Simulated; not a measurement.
# La2IClO2: complex band structure, part 3 of 3

Aim: relax a made-up compound, La2IClO2, and see how good a tunnel barrier it would be. It is built by putting I for Br in the La2BrClO2 structure of space group P4mm, with the volume rescaled by atomic radii. The parent structure comes from the Materials Project.

PBE DFT, plane waves, PAW files (the session's first sound run).

So far, gap on the k-mesh (eV): step 3 (the bulk crystal and its band edges, PBE) 3.39; step 6 (r2SCAN, cutoff 500 eV) 3.92.

The structure was built from a prototype and need not be the compound's stable phase.

### Step 7. Complex bands at another level, cutoff 500 eV

This step: r2SCAN DFT, plane waves, PAW files; complex bands by layer matching along the plane's normal.

The complex bands at that level, over its own gap, at (0, 0) and (0.5, 0).

input.yaml

```yaml
crystal:
  lattice:
    - [4.113084965, 0.0, 0.0]
    - [0.0, 4.113084965, 0.0]
    - [0.0, 0.0, 8.695361115]
  atoms:
    - { symbol: La, position: [0.0, 0.0, 0.127702353] }
    - { symbol: La, position: [0.5, 0.5, 0.8478486482] }
    - { symbol: I, position: [0.5, 0.5, 0.3527505479] }
    - { symbol: Cl, position: [0.0, 0.0, 0.6908608981] }
    - { symbol: O, position: [0.5, 0.0, 0.9904187764] }
    - { symbol: O, position: [0.0, 0.5, 0.9904187764] }
kpoints:
  mp_grid: { grid: [6, 6, 4] }
scf:
  occupations: { method: fixed }
hamiltonian:
  xc: r2scan
output:
  eigenvalues: true
  transmission:
    leads: [[0, 0]]
    kpoints: [[0.0, 0.0], [0.5, 0.0]]
    e_range: [-1.0, 4.92]
    de: 0.15
```

On the command line:

```console
> dft run input.yaml --threads 2 --pin off --max-ram 4096MiB --backend cpu --events-out ev --progress --plain --runs-dir out
```

Numbers of over 12 decimals in the logs are rounded to 6 here.

Log:

```text
[...]
Crystal: 6 atoms, lattice volume = 147.103 Å³
Basis set: ecut = 500 eV, 3767 PW (Γ), exchange–correlation on 120×120×256 points (64 copies of the dense FFT grid, shifted against one another)
Bands: 35, of which v1, the nominal top of the filled ones, is band 29 counted from 1 (28 counted from 0)
Symmetry: 8 space group operations
[...]
k-points: 30 of 144 (time reversal used)
[...]
SCF iter   1: F=—  HF=-22292.351289 eV  |F-HF|=—  |Δ(HF+E_count)|=         —  Δρ=9.33e-3  dr2=1.79e-1  dr2_τ=1.51e-1  ethr=1.77e-3  ⟨swp⟩=7.4  Hψ=4206  notcnv=0  defer=80
[...]
SCF iter   8: F=-22292.453853 eV  HF=-22292.453853 eV  |F-HF|=3.71e-10  |Δ(HF+E_count)|=   3.89e-9  Δρ=1.71e-6  dr2=5.05e-9  dr2_τ=1.56e-10  ethr=1.72e-10  ⟨swp⟩=3.4  Hψ=2560  notcnv=0
SCF 1 converged in 8 iterations: F = -22292.453853 eV  dr2 = 5.05e-9
[...]
transmission: 12 of 24 steps passed
transmission: 24 of 24 steps passed
SCF converged after 8 iterations
Free energy (F): -22292.453853 eV
[...]
Internal energy: -22292.453853 eV  (E = F + TS)
E sigma→0 (E₀):  -22292.453853 eV
Fermi energy:    6.685751 eV
[...]
--- Band table (eV; the first three rows and the last of 30) ---
  k-point 0: bands = [... 25 lower, 5.4804, 6.2451, 6.6858, 6.6858, 10.6021, 11.0951, 11.2567, 11.2846, ... 2 higher]
  k-point 1: bands = [... 25 lower, 5.5203, 6.0165, 6.6596, 6.6596, 10.6317, 11.0737, 11.2846, 11.2911, ... 2 higher]
  k-point 2: bands = [... 25 lower, 5.5602, 5.6224, 6.6321, 6.6321, 10.6649, 11.0486, 11.2847, 11.3053, ... 2 higher]
  k-point 29: bands = [... 25 lower, 5.3922, 5.4526, 5.4526, 5.9746, 11.2964, 11.3443, 11.3443, 11.4026, ... 2 higher]
--- Transmission ---
  basis      : 177 plane waves across, 12 finite elements along
  points     : 2, as listed
[...]
channels       : 0.000000e0 a spin
[...]
slowest decay  : 0.3793 /Å at (0.0000, 0.0000)
```

Run time: 11 s. Hardware: 2 threads of AMD EPYC 9R45, shared host; peak memory 0.93 GiB; 21 s of CPU time.

This step gave:

```
level to which the leads are filled                       : 1.958 eV from the Fermi level
decay constant at the filling level, zone centre          : 0.3793 Å⁻¹
decay constant at the filling level, slowest listed point : 0.3793 Å⁻¹
```

K parallel (0, 0); values up to 1.5 1/Å, a degenerate pair printed once or twice; energies at which all values exceed this have no row. The Im kz of the slowest decaying states by energy, zero at the highest filled level on the SCF mesh:

```
energy (eV)  decay 1 (Å⁻¹)  decay 2 (Å⁻¹)  decay 3 (Å⁻¹)  decay 4 (Å⁻¹)
     -1.000          0.238          0.952           1.11           1.11
     -0.550          0.342          0.937           1.08           1.10
      0.050          0.204          0.235          0.908          0.959
      0.500          0.303          0.463          0.879          0.885
      0.950          0.344          0.553          0.824          0.845
      1.550          0.372          0.619          0.752          0.791
      2.000          0.379          0.648          0.701          0.742
      2.450          0.377          0.649          0.664          0.683
      3.050          0.360          0.578          0.578          0.668
      3.500          0.334          0.453          0.519          0.656
      3.950          0.292          0.453          0.625          0.887
      4.550         0.0941          0.355          0.366          0.490
```

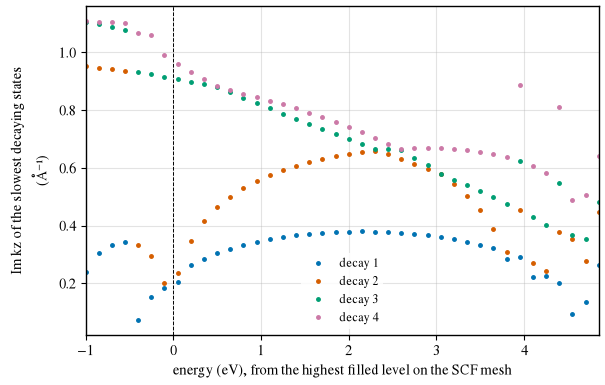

Im kz of the slowest decaying states, plotted against energy.

K parallel (0.5, 0); values up to 1.5 1/Å, a degenerate pair printed once or twice; energies at which all values exceed this have no row. Im kz of the slowest decaying states against energy, zero at the highest filled level on the SCF mesh:

```
energy (eV)  decay 1 (Å⁻¹)  decay 2 (Å⁻¹)  decay 3 (Å⁻¹)  decay 4 (Å⁻¹)
      -1.00          0.213          0.301          0.627          0.685
       0.05          0.401          0.482          0.525          0.784
       0.95          0.546          0.618          0.710          0.804
       2.00          0.610          0.650          0.651          0.734
       3.05          0.488          0.616          0.628          0.751
       3.95          0.356          0.526          0.563          0.686
```

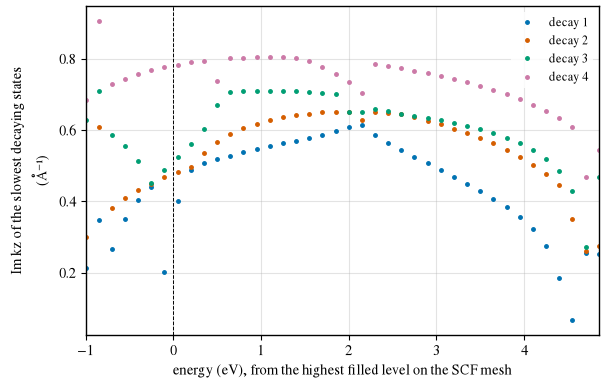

Im kz of the slowest decaying states, plotted against energy.

At the listed wavevectors the last open channel is at -0.55 eV and the next at +3.95 eV on the grid, wider than the gap, since narrow bands can fall between grid energies. At +2.00 eV, the grid energy nearest the filling level (the middle of the gap on the SCF mesh), the slowest state at the listed wavevectors decays with κ = 0.379 Å⁻¹, its amplitude falling by e over 2.6 Å; the first such run, plane (001), gave 0.354 Å⁻¹.

### Step 8. The same cell, other settings: output.transmission.temperature = 150.0

This step: PBE DFT, plane waves, PAW files; complex bands by layer matching along the plane's normal; changed: output.transmission.temperature = 150.0.

This run repeats an earlier one, its twin (the complex run, plane (001)), with one setting changed (output.transmission.temperature; files written aside). It is meant to test how the leads' temperature enters. Where the input is shown as a difference, that is against the step before, not the twin.

input.yaml: that of step 7 with these lines changed.

```diff
@@ -17,3 +17,3 @@
 hamiltonian:
-  xc: r2scan
+  xc: pbe
 output:
@@ -23,3 +23,4 @@
     kpoints: [[0.0, 0.0], [0.5, 0.0]]
-    e_range: [-1.0, 4.92]
-    de: 0.15
+    e_range: [-1.0, 4.39]
+    de: 0.13
+    temperature: 150.0
```

Log:

```text
[...]
Crystal: 6 atoms, lattice volume = 147.103 Å³
Basis set: ecut = 420 eV, 2869 PW (Γ)
Bands: 35, of which v1, the nominal top of the filled ones, is band 29 counted from 1 (28 counted from 0)
Symmetry: 8 space group operations
[...]
k-points: 30 of 144 (time reversal used)
[...]
SCF iter   1: F=—  HF=-22240.246517 eV  |F-HF|=—  |Δ(HF+E_count)|=         —  Δρ=1.95e-3  dr2=4.34e-3  ethr=1.77e-3  ⟨swp⟩=5.7  Hψ=4010  notcnv=0  defer=55
[...]
SCF iter   8: F=-22240.247305 eV  HF=-22240.247305 eV  |F-HF|=1.20e-9  |Δ(HF+E_count)|=   3.30e-8  Δρ=1.35e-6  dr2=4.71e-9  ethr=1.72e-10  ⟨swp⟩=14.9  Hψ=4871  notcnv=0
SCF 1 converged in 8 iterations: F = -22240.247305 eV  dr2 = 4.71e-9
[...]
transmission: 11 of 22 steps passed
transmission: 22 of 22 steps passed
SCF converged after 8 iterations
Free energy (F): -22240.247305 eV
[...]
Internal energy: -22240.247305 eV  (E = F + TS)
E sigma→0 (E₀):  -22240.247305 eV
Fermi energy:    6.964520 eV
[...]
--- Band table (eV; the first three rows and the last of 30) ---
  k-point 0: bands = [... 25 lower, 5.7906, 6.5435, 6.9645, 6.9645, 10.3504, 10.7797, 10.9079, 11.0132, ... 2 higher]
  k-point 1: bands = [... 25 lower, 5.8306, 6.3090, 6.9381, 6.9381, 10.3760, 10.7622, 10.9080, 10.9987, ... 2 higher]
  k-point 2: bands = [... 25 lower, 5.8704, 5.9035, 6.9103, 6.9103, 10.4046, 10.7418, 10.9080, 10.9944, ... 2 higher]
  k-point 29: bands = [... 25 lower, 5.7061, 5.7433, 5.7433, 6.2639, 10.9488, 10.9774, 10.9774, 11.0347, ... 2 higher]
--- Transmission ---
  basis      : 145 plane waves across, 11 finite elements along
  points     : 2, as listed
[...]
channels       : 0.000000e0 a spin
[...]
slowest decay  : 0.3538 /Å at (0.0000, 0.0000)
```

Run time: 6 s. Hardware: 2 threads; peak memory 0.67 GiB; 12 s of CPU time.

This step gave:

| Property | Result |
| --- | --- |
| free energy | -22240.2473 eV |
| Fermi energy | 6.965 eV |
| gap on the k-mesh | 3.386 eV |
| level to which the leads are filled | 1.693 eV from the Fermi level |
| decay constant at the filling level, zone centre | 0.3538 Å⁻¹ |
| decay constant at the filling level, slowest listed point | 0.3538 Å⁻¹ |

K parallel (0, 0); values up to 1.5 1/Å, a degenerate pair printed once or twice; energies at which all values exceed this have no row. The Im kz of the slowest decaying states by energy, zero at the highest filled level on the SCF mesh:

```
energy (eV)  decay 1 (Å⁻¹)  decay 2 (Å⁻¹)  decay 3 (Å⁻¹)  decay 4 (Å⁻¹)
     -1.000          0.214          0.930           1.08           1.10
     -0.480          0.337          0.910          0.980           1.09
      0.040          0.185          0.224          0.881          0.888
      0.560          0.299          0.477          0.817          0.843
      0.950          0.329          0.550          0.769          0.809
      1.470          0.350          0.607          0.708          0.755
      1.990          0.354          0.637          0.647          0.687
      2.510          0.342          0.584          0.596          0.647
      3.030          0.315          0.446          0.515          0.636
      3.550          0.226          0.263          0.436          0.589
      3.940          0.177          0.377          0.391          0.473
```

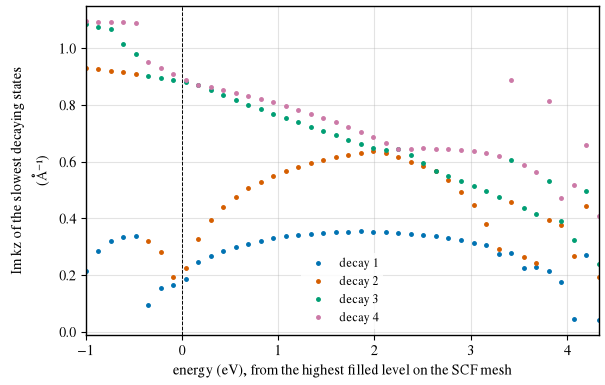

Im kz of the slowest decaying states against energy.

K parallel (0.5, 0); values up to 1.5 1/Å, a degenerate pair printed once or twice; energies at which all values exceed this have no row. Table of Im kz of the slowest decaying states by energy, zero at the highest filled level on the SCF mesh:

```
energy (eV)  decay 1 (Å⁻¹)  decay 2 (Å⁻¹)  decay 3 (Å⁻¹)  decay 4 (Å⁻¹)
     -1.000          0.217          0.264          0.625          0.670
     -0.480          0.367          0.406          0.535          0.738
      0.040          0.390          0.470          0.523          0.772
      0.560          0.512          0.569          0.689          0.787
      0.950          0.536          0.610          0.693          0.791
      1.470          0.566          0.633          0.688          0.769
      1.990          0.591          0.617          0.636          0.678
      2.510          0.510          0.618          0.625          0.753
      3.030          0.439          0.575          0.599          0.723
      3.550          0.348          0.510          0.548          0.679
      3.940          0.171          0.433          0.632          0.700
```

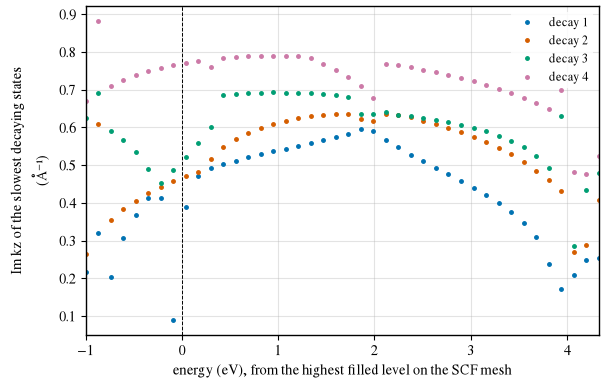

Im kz of the slowest decaying states, plotted against energy.

The temperature enters the conductance and not T(E) itself. No conductance was computed here for it to change.

### Step 9. A check of the settings: scf.mixing.preconditioner = "kerker_dos"

This step: PBE DFT, plane waves, PAW files; complex bands by layer matching along the plane's normal; changed: scf.mixing.preconditioner = "kerker_dos".

This run repeats an earlier one, its twin (the complex run, plane (001)), with one setting changed (scf.mixing.preconditioner; files written aside). It is meant to test whether the numerical route changes the result or only the time. Where the input is shown as a difference, that is against the step before, not the twin.

input.yaml: that of step 8 with these lines changed.

```diff
@@ -16,2 +16,3 @@
   occupations: { method: fixed }
+  mixing: { preconditioner: kerker_dos }
 hamiltonian:
@@ -25,2 +26 @@
     de: 0.13
-    temperature: 150.0
```

Log:

```text
[...]
Crystal: 6 atoms, lattice volume = 147.103 Å³
Basis set: ecut = 420 eV, 2869 PW (Γ)
Bands: 35, of which v1, the nominal top of the filled ones, is band 29 counted from 1 (28 counted from 0)
Symmetry: 8 space group operations
[...]
k-points: 30 of 144 (time reversal used)
[...]
SCF iter   1: F=—  HF=-22240.246517 eV  |F-HF|=—  |Δ(HF+E_count)|=         —  Δρ=1.95e-3  dr2=4.34e-3  ethr=1.77e-3  ⟨swp⟩=5.7  Hψ=4010  notcnv=0  defer=55
[...]
SCF iter  10: F=-22240.247305 eV  HF=-22240.247305 eV  |F-HF|=8.40e-9  |Δ(HF+E_count)|=   6.27e-8  Δρ=2.11e-6  dr2=2.69e-8  ethr=1.72e-10  ⟨swp⟩=14.7  Hψ=4972  notcnv=0
SCF 1 converged in 10 iterations: F = -22240.247305 eV  dr2 = 2.69e-8
[...]
transmission: 11 of 22 steps passed
transmission: 22 of 22 steps passed
SCF converged after 10 iterations
Free energy (F): -22240.247305 eV
[...]
Internal energy: -22240.247305 eV  (E = F + TS)
E sigma→0 (E₀):  -22240.247305 eV
Fermi energy:    6.964557 eV
[...]
--- Band table (eV; the first three rows and the last of 30) ---
  k-point 0: bands = [... 25 lower, 5.7905, 6.5435, 6.9646, 6.9646, 10.3503, 10.7797, 10.9078, 11.0132, ... 2 higher]
  k-point 1: bands = [... 25 lower, 5.8305, 6.3090, 6.9381, 6.9381, 10.3759, 10.7622, 10.9079, 10.9986, ... 2 higher]
  k-point 2: bands = [... 25 lower, 5.8704, 5.9035, 6.9103, 6.9103, 10.4045, 10.7417, 10.9079, 10.9944, ... 2 higher]
  k-point 29: bands = [... 25 lower, 5.7061, 5.7432, 5.7432, 6.2639, 10.9488, 10.9773, 10.9773, 11.0346, ... 2 higher]
--- Transmission ---
  basis      : 145 plane waves across, 11 finite elements along
  points     : 2, as listed
[...]
channels       : 0.000000e0 a spin
[...]
slowest decay  : 0.3538 /Å at (0.0000, 0.0000)
```

Wall time 6.2 s (2 threads); peak memory 0.65 GiB; 12 s of CPU time.

K parallel (0, 0); values up to 1.5 1/Å, a degenerate pair printed once or twice; energies at which all values exceed this have no row. Im kz of the slowest decaying states against energy, zero at the highest filled level on the SCF mesh:

```
energy (eV)  decay 1 (Å⁻¹)  decay 2 (Å⁻¹)  decay 3 (Å⁻¹)  decay 4 (Å⁻¹)
     -1.000          0.214          0.930           1.08           1.10
     -0.480          0.337          0.910          0.980           1.09
      0.040          0.185          0.224          0.881          0.888
      0.560          0.299          0.477          0.817          0.843
      0.950          0.329          0.550          0.769          0.809
      1.470          0.350          0.607          0.708          0.755
      1.990          0.354          0.637          0.647          0.687
      2.510          0.342          0.584          0.596          0.647
      3.030          0.315          0.446          0.515          0.636
      3.550          0.226          0.263          0.436          0.589
      3.940          0.177          0.378          0.391          0.473
```

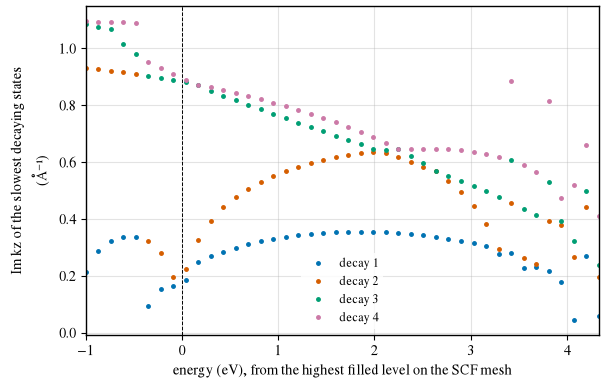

Im kz of the slowest decaying states, plotted against energy.

K parallel (0.5, 0); values up to 1.5 1/Å, a degenerate pair printed once or twice; energies at which all values exceed this have no row. Im kz of the slowest decaying states against energy, zero at the highest filled level on the SCF mesh:

```
energy (eV)  decay 1 (Å⁻¹)  decay 2 (Å⁻¹)  decay 3 (Å⁻¹)  decay 4 (Å⁻¹)
     -1.000          0.217          0.264          0.625          0.670
     -0.480          0.367          0.406          0.535          0.738
      0.040          0.390          0.470          0.523          0.772
      0.560          0.512          0.569          0.689          0.787
      0.950          0.536          0.610          0.693          0.791
      1.470          0.566          0.633          0.688          0.769
      1.990          0.591          0.617          0.636          0.678
      2.510          0.510          0.618          0.625          0.753
      3.030          0.439          0.575          0.599          0.723
      3.550          0.348          0.510          0.548          0.679
      3.940          0.173          0.433          0.632          0.700
```

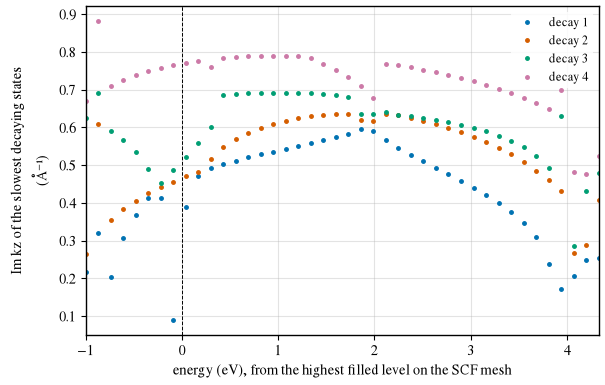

Im kz of the slowest decaying states, plotted against energy.

The least decay constant is 0.354 Å⁻¹ against 0.354 Å⁻¹ in the twin: no change within 1 %.

### Step 10. Results

| Item | Value |
| --- | --- |
| band gap | 3.39 eV |
| least decay constant at mid-gap, normal to (001) | 0.354 Å⁻¹ |
| least decay constant at mid-gap, normal to (100) | 0.262 Å⁻¹ |
| least decay constant, r2SCAN | 0.379 Å⁻¹ |

What this shows: With PBE, the slowest decay at the wavevectors tried is κ = 0.262 Å⁻¹, normal to (100). Through such a film the transmission near mid-gap falls as exp(−2κd), a factor of ten every 4.4 Å. The decay depends on direction: 1.3 times faster normal to (001). A free electron under a barrier of half the gap would need a mass of 0.15 mₑ to decay at this rate. With r2SCAN the gap goes from 3.39 to 3.92 eV and the decay constant, over the first 2 listed wavevectors, from 0.354 to 0.379 Å⁻¹. The compound is made up by substitution; its stability against other phases and against distortions of the cell's symmetry was not tested. A semilocal functional narrows gaps, while spin-orbit coupling, left out here, narrows them in compounds of heavy elements, so the error in κ can go either way.

[Logs are printed without paths, hosts, clocks, repeated set-up lines and the standing remarks that a program may print on its own settings, such as how far it seeks lower states.]

[Hosts, paths, dates, database ids (printed as entryN), source tags and the programs' standing remarks are cut or masked in the printed files.]

[New means built here by substitution; the compound itself may be known and measured.]
